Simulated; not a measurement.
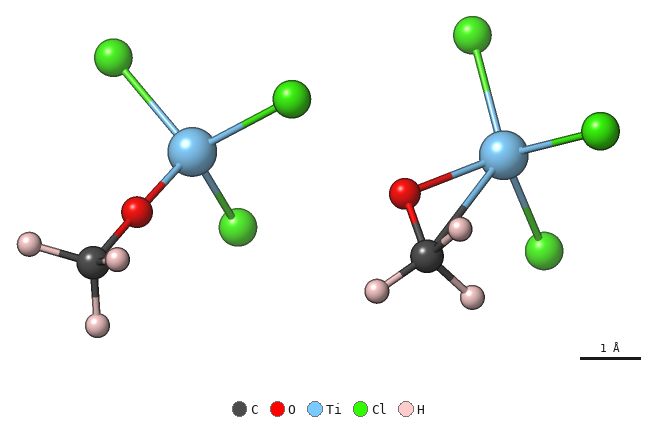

Two geometries of CH₃Cl₃OTi (coarse preliminary run), drawn at one scale. One is the start of a relaxation, the other its converged end. A ball-and-stick model, seen from a free direction.

Level of theory: RKS PBE-D4/def2-SVP. Settings: force threshold 0.03 eV/Å; at most 200 steps.

### Which one is relaxed?

The left one is the relaxed one. The start comes from a force field. The O atom moves most after the best rigid fit: 1.05 Å. By element the largest moves are O 1.05 Å, H 0.96 Å, Cl 0.77 Å, Ti 0.30 Å, C 0.16 Å. Near-neighbour distances that change, for instance: H–Ti 2.690 → 3.645 Å, C–Ti 2.754 → 3.129 Å, O–Ti 1.992 → 1.732 Å, Cl–Ti 2.352 → 2.197 Å. Bond angles that change, for instance: C–O–Ti 107.5° → 178.3°, H–C–H 113.9° → 108.9°, O–C–H 106.8° → 109.9°. Over 14 accepted moves (15 points after the start) the energy falls by 1.284 eV. Largest force component: 3.1 eV/Å at the start, 0.02 eV/Å at the end. The line search rejected the trial step at point 7 of the run, counted from 0. The forces were under the threshold at step 8 (counted from 0), but the run went on from there.

Cost: a run of the calculation behind this (9 atoms in its input) took 18 s on 8 threads of Arm Neoverse V2. Command: `dft run in.yaml --threads 8 --pin off --events-out ev --progress --plain --max-ram 18278MiB`. The host was shared, and the program was a development build.
